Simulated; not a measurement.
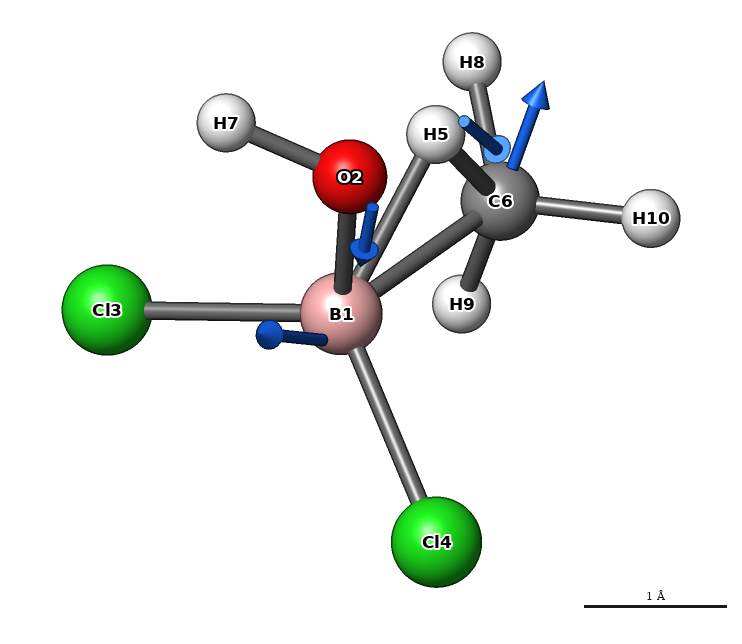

Arrows show the forces on the atoms, 2 Å of arrow for 1 eV/Å; forces under a tenth of the largest aren't drawn. Level of theory: PBE0-D4/def2-SVP.

On which atom is the force largest, and how large is it?

Answer. On B1: 0.54 eV/Å.

Which bond do the forces act along most?

Answer. B1–O2, now 1.527 Å: the forces pull its atoms together, so a first step downhill shortens it.

List the force components in the frame of the picture (x right, y up, z towards the viewer), in eV/Å.

```json
{"atom": "B1", "Fx": "−0.23", "Fy": "0.02", "Fz": "0.49"}
{"atom": "O2", "Fx": "−0.04", "Fy": "−0.22", "Fz": "−0.21"}
{"atom": "Cl3", "Fx": "0.00", "Fy": "0.00", "Fz": "0.00"}
{"atom": "Cl4", "Fx": "0.00", "Fy": "0.01", "Fz": "0.00"}
{"atom": "H5", "Fx": "0.15", "Fy": "−0.13", "Fz": "−0.37"}
{"atom": "C6", "Fx": "0.11", "Fy": "0.31", "Fz": "0.08"}
{"atom": "H7", "Fx": "0.00", "Fy": "0.00", "Fz": "0.00"}
{"atom": "H8", "Fx": "0.00", "Fy": "0.00", "Fz": "0.00"}
{"atom": "H9", "Fx": "0.00", "Fy": "0.00", "Fz": "0.00"}
{"atom": "H10", "Fx": "0.00", "Fy": "0.00", "Fz": "0.00"}
```

Cost: a run of the PBE0-D4/def2-SVP calculation behind this (10 atoms in its input) took 4.1 min of wall time on 4 threads of Intel Xeon at 2.5 GHz. Launch command: `dft run in.yaml --threads 4 --pin off --events-out ev --progress --plain --max-ram 9574MiB`. The host was shared, so the time is rough. The program was a development build.
